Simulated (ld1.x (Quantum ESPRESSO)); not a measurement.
# Pseudopotential generation for lanthanum: TM, PBE

Aim: build the potential from the settings below, then test how well it stands in for the atom: other configurations, scattering, ghost states and the plane-wave cutoff that it needs.

Method: ld1.x (Quantum ESPRESSO) 7.5, PBE, scalar-relativistic.

**1. Settings**

The settings as typed:

| Property | Result |
| --- | --- |
| element | lanthanum (La, Z = 57) |
| type | norm-conserving Troullier–Martins (Kleinman–Bylander form) |
| frozen core | [Xe] |
| valence charge | 3 |
| reference configuration | 4f0 5d1 6s2 6p0 |
| partial waves | 6s (bound): rc 2.95 bohr; 6p (bound, empty): rc 3.35 bohr; 5d (bound): rc 3.80 bohr; 4f (bound, empty): rc 1.80 bohr |
| local potential | all-electron potential smoothed inside 1.95 bohr (lloc = -1) |
| core correction | Bessel-smoothed model core, default radius (core density twice the valence density) |

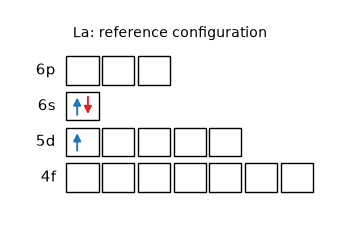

The outer shells as boxes. The arrows follow Hund's rule for the drawing; the calculation itself is spin-unpolarised.

The nodes and maxima of the atom's own shells, from an earlier all-electron run, set the scale for the radii.

All-electron outer shells of the reference configuration (PBE, scalar-relativistic, ld1.x):

```json
{"shell": "5s", "level (eV)": "-38.92", "outermost node (bohr)": "0.77", "outermost maximum (bohr)": "1.41"}
{"shell": "5p", "level (eV)": "-22.40", "outermost node (bohr)": "0.83", "outermost maximum (bohr)": "1.58"}
{"shell": "4f", "level (eV)": "-4.35", "outermost node (bohr)": "–", "outermost maximum (bohr)": "0.75"}
{"shell": "6s", "level (eV)": "-3.68", "outermost node (bohr)": "1.86", "outermost maximum (bohr)": "3.84"}
{"shell": "5d", "level (eV)": "-3.09", "outermost node (bohr)": "0.95", "outermost maximum (bohr)": "2.21"}
{"shell": "6p", "level (eV)": "-1.35", "outermost node (bohr)": "2.21", "outermost maximum (bohr)": "4.93"}
```

**2. The generation run**

La.in

```
 &input
   title='La', zed=57., rel=1, dft='PBE', iswitch=3,
   config='[Xe] 4f0 5d1 6s2 6p0',
   nld=4, rlderiv=4.10, eminld=-2.0, emaxld=5.0, deld=0.02
 /
 &inputp
   pseudotype=2, tm=.true., lloc=-1, rcloc=1.95,
   nlcc=.true., new_core_ps=.true.,
   file_pseudopw='La.UPF', file_wfcaegen='ae.wfc', file_wfcncgen='nc.wfc', file_beta='beta', file_chi='chi'
 /
4
6S  1  0   2.00   0.00  2.95  2.95  0.0
6P  2  1   0.00   0.00  3.35  3.35  0.0
5D  3  2   1.00   0.00  3.80  3.80  0.0
4F  4  3   0.00   0.00  1.80  1.80  0.0
 &test
   configts(1)='4f0 5d1 6s2 6p0'
 /
```

Started as:

```console
ld1.x < La.in > La.out
```

The output, La.out (without the banner and most projector matrices):

```text
     Program LD1 v.7.5
     --------------------------- All-electron run ----------------------------

     La
     scalar relativistic calculation

     atomic number is 57.00
     dft =PBE   lsd =0 sic =0 latt =0  beta=0.20 tr2=1.0E-14
     Exchange-correlation= PBE
                           (   1   4   3   4   0   0   0)
     mesh =1253 r(mesh) = 100.17801 a.u. xmin = -7.00 dx = 0.01250
     1 Ry =  13.60569312 eV, c = 137.03599908

     n l     nl                  e(Ry)          e(Ha)          e(eV)
     1 0     1S 1( 2.00)     -2848.2624     -1424.1312    -38752.5841
     2 0     2S 1( 2.00)      -453.4136      -226.7068     -6169.0067
     2 1     2P 1( 6.00)      -406.3601      -203.1801     -5528.8112
     3 0     3S 1( 2.00)       -96.9800       -48.4900     -1319.4804
     3 1     3P 1( 6.00)       -81.9569       -40.9784     -1115.0800
     4 0     4S 1( 2.00)       -19.5843        -9.7922      -266.4581
     4 1     4P 1( 6.00)       -14.6996        -7.3498      -199.9978
     3 2     3D 1(10.00)       -60.3798       -30.1899      -821.5086
     5 0     5S 1( 2.00)        -2.8608        -1.4304       -38.9238
     5 1     5P 1( 6.00)        -1.6464        -0.8232       -22.4001
     4 2     4D 1(10.00)        -7.6327        -3.8164      -103.8486
     4 3     4F 1( 0.00)        -0.3194        -0.1597        -4.3451
     5 2     5D 1( 1.00)        -0.2271        -0.1136        -3.0902
     6 0     6S 1( 2.00)        -0.2704        -0.1352        -3.6794
     6 1     6P 1( 0.00)        -0.0994        -0.0497        -1.3518

     final scf error:  7.1E-15 reached in  24 iterations

     Etot =  -16986.577802 Ry,   -8493.288901 Ha, -231114.164786 eV

     Ekin =   17968.644727 Ry,    8984.322364 Ha,  244475.865997 eV
     Encl =  -41108.807198 Ry,  -20554.403599 Ha, -559313.815392 eV
     Eh   =    6559.768131 Ry,    3279.884065 Ha,   89250.192146 eV
     Exc  =    -406.183462 Ry,    -203.091731 Ha,   -5526.407536 eV

     normalization and overlap integrals

     s(1S/1S) =  1.000000  <r> =   0.0251  <r2> =    0.0009  r(max) =   0.0161
     s(2S/2S) =  1.000000  <r> =   0.1074  <r2> =    0.0136  r(max) =   0.0914
     s(2P/2P) =  1.000000  <r> =   0.0942  <r2> =    0.0108  r(max) =   0.0729
     s(3S/3S) =  1.000000  <r> =   0.2852  <r2> =    0.0929  r(max) =   0.2610
     s(3P/3P) =  1.000000  <r> =   0.2832  <r2> =    0.0930  r(max) =   0.2546
     s(4S/4S) =  1.000000  <r> =   0.6542  <r2> =    0.4827  r(max) =   0.6108
     s(4P/4P) =  1.000000  <r> =   0.6931  <r2> =    0.5459  r(max) =   0.6341
     s(3D/3D) =  1.000000  <r> =   0.2600  <r2> =    0.0797  r(max) =   0.2111
     s(5S/5S) =  1.000000  <r> =   1.5570  <r2> =    2.7222  r(max) =   1.4112
     s(5P/5P) =  1.000000  <r> =   1.8039  <r2> =    3.6867  r(max) =   1.5792
     s(4D/4D) =  1.000000  <r> =   0.7675  <r2> =    0.6831  r(max) =   0.6750
     s(4F/4F) =  1.000000  <r> =   1.1808  <r2> =    1.8762  r(max) =   0.7460
     s(5D/5D) =  1.000000  <r> =   3.0007  <r2> =   10.8668  r(max) =   2.2132
     s(6S/6S) =  1.000000  <r> =   4.4227  <r2> =   22.1303  r(max) =   3.8361
     s(6P/6P) =  1.000000  <r> =   5.9851  <r2> =   41.0268  r(max) =   4.9256

     ------------------------ End of All-electron run ------------------------

     --------------------- Generating NC pseudopotential ---------------------

      Generating local potential from pseudized AE potential:
      Matching radius rcloc =   1.9500

      Local pseudo, rcloc= 1.929 Estimated cut-off energy=     6.70 Ry

      Computing core charge for nlcc:

       r > 2.70 : true rho core
      Core charge pseudized with two Bessel functions
      Integrated core pseudo-charge :   9.70

      Wfc   6S  rcut= 2.950  Using Troullier-Martins method

      Wfc   6P  rcut= 3.343  Using Troullier-Martins method

      Wfc   5D  rcut= 3.788  Using Troullier-Martins method

      Wfc   4F  rcut= 1.790  Using Troullier-Martins method

     ------------------- End of pseudopotential generation -------------------

     [... the all-electron block is printed once more ...]


     Computing logarithmic derivative in   4.10916
     Computing logarithmic derivative in   4.10916
     Computing the partial wave expansion
     R is outside the sphere for l=    0 j= 0.00
     R is outside the sphere for l=    1 j= 0.00
     R is outside the sphere for l=    2 j= 0.00
     R is outside the sphere for l=    3 j= 0.00

     ---------------------- Testing the pseudopotential ----------------------

     La
     scalar relativistic calculation

     atomic number is 57.00   valence charge is  3.00
     dft =PBE   lsd =0 sic =0 latt =0  beta=0.20 tr2=1.0E-14
     mesh =1253 r(mesh) = 100.17801 xmin = -7.00 dx = 0.01250

     n l     nl             e AE (Ry)        e PS (Ry)    De AE-PS (Ry)
     4 3     4F   1( 0.00)       -0.31936       -0.31936       -0.00000
     3 2     5D   1( 1.00)       -0.22713       -0.22713        0.00000
     1 0     6S   1( 2.00)       -0.27043       -0.27043       -0.00000
     2 1     6P   1( 0.00)       -0.09935       -0.09935       -0.00000

     eps = 5.2E-17  iter =  4

     Etot =  -16986.577802 Ry,   -8493.288901 Ha, -231114.164786 eV
     Etotps =   -11.932843 Ry,      -5.966421 Ha,    -162.354596 eV

     Ekin =       1.735712 Ry,       0.867856 Ha,      23.615569 eV
     Encl =      -6.056497 Ry,      -3.028248 Ha,     -82.402839 eV
     Ehrt =       2.047850 Ry,       1.023925 Ha,      27.862421 eV
     Ecxc =     -10.611001 Ry,      -5.305500 Ha,    -144.370021 eV
     (Ecc =      -9.272043 Ry,      -4.636022 Ha,    -126.152574 eV)
     Epseu=       0.951093 Ry,       0.475546 Ha,      12.940274 eV

     ---------------------- End of pseudopotential test ----------------------
```

It took 1.5 s on 1 thread of Neoverse-V2, shared host. This counts the later configuration tests of the new file too.

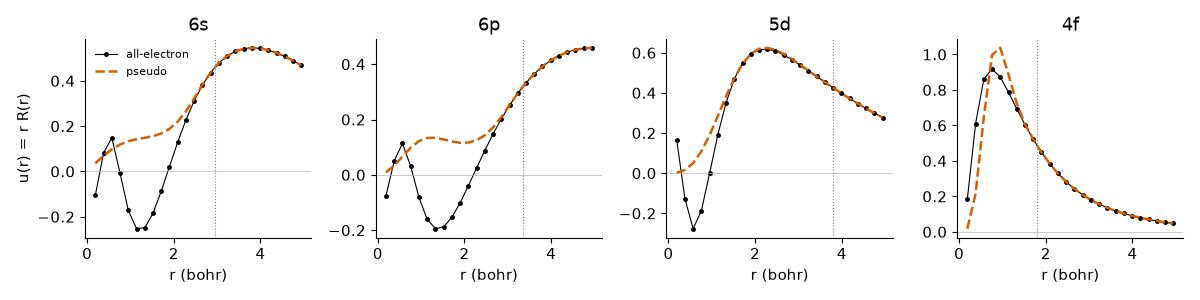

Bound waves of the atom and their pseudo partners (6s, 6p, 5d, 4f), with the matching radii dotted. The curves join 26 sampled radii, too few to resolve the innermost nodes.

[end of part 1 of 2]
